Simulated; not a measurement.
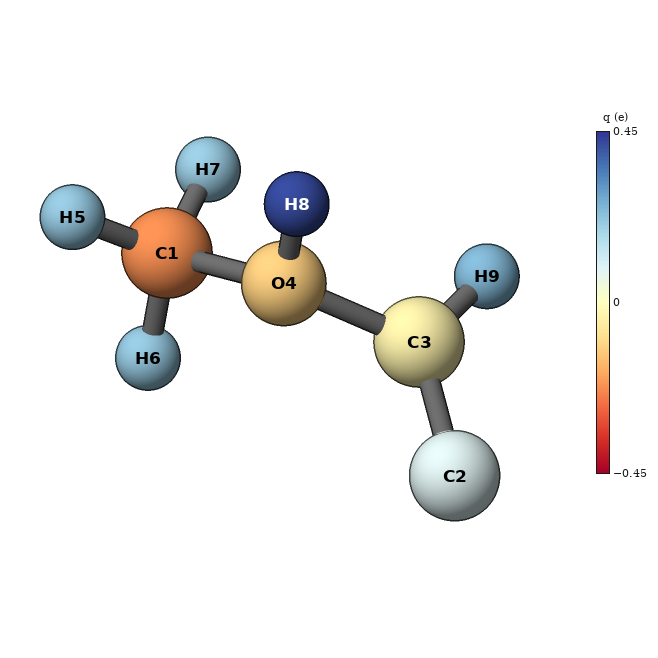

Atoms are coloured by their Mulliken charges. State: charge +1, singlet. Computed geometry: PBE0-D4/def2-TZVP optimisation. No frequency run is at hand to confirm it as a minimum. Level of theory: RKS PBE0-D4/def2-TZVP.

List the Mulliken charges.

```
atom  value (e)
  C1      −0.22
  C2       0.08
  C3      −0.03
  O4      −0.12
  H5       0.21
  H6       0.21
  H7       0.21
  H8       0.42
  H9       0.24
```

Mulliken values depend strongly on the basis set and can even reverse the polarity of a bond.

Run time: the PBE0-D4/def2-TZVP run behind this (9 atoms in its input) took 18 s on 2 threads of Arm Neoverse V2. The host was shared, so the time is rough. The program was a development build.
